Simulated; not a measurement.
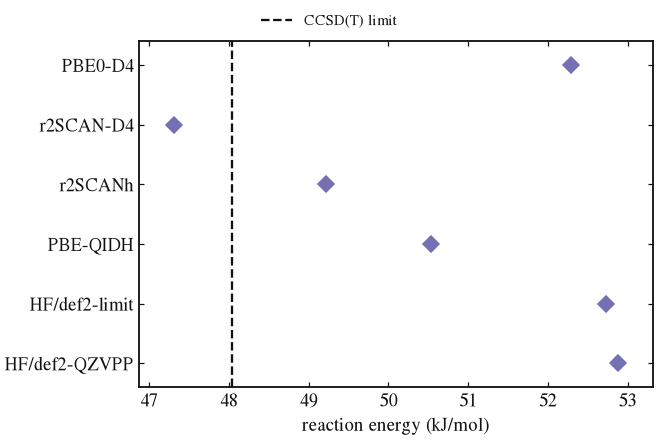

Electronic reaction energy of GeH₂SCl₂ ([SH][GeH]([Cl])[Cl]) + CH₃BFN (FB1CN1) → GeHSCl₂F ([F][Ge]([SH])([Cl])[Cl]) + CH₄BN (B1CN1) (SMILES in brackets) at several levels (functionals in def2-TZVPP unless a basis is named), isolated molecules at PBE0-D4 triple-zeta geometries, minima by their frequencies, no zero-point or thermal terms. The line is frozen-core CCSD(T) at the basis limit (MP2 extrapolated from triple and quadruple zeta, plus CCSD(T) less MP2 in a smaller set). PBE-QIDH holds a correlation term that converges slowly with the basis, so part of the distance to the limit is basis error. No dispersion term is added to r2SCANh and PBE-QIDH.

Q: Which level comes closest to the line (CCSD(T) limit), and which misses most?

A: Closest r2SCAN-D4 (47.3 kJ/mol), against 48.0 kJ/mol; farthest HF/def2-QZVPP (52.9 kJ/mol).

Q: What do zero-point energy and temperature add?

A: Zero-point change 0.4 kJ/mol; at 298.15 K and 1 bar the CCSD(T) limit plus thermal terms gives an enthalpy of reaction of 49.1 and a free energy of 51.4 kJ/mol (harmonic PBE0-D4 modes, ideal gas).

Caveats: no scalar relativity up to krypton; outer-core shells are correlated without core-valence functions, which makes the correlated values less sure.
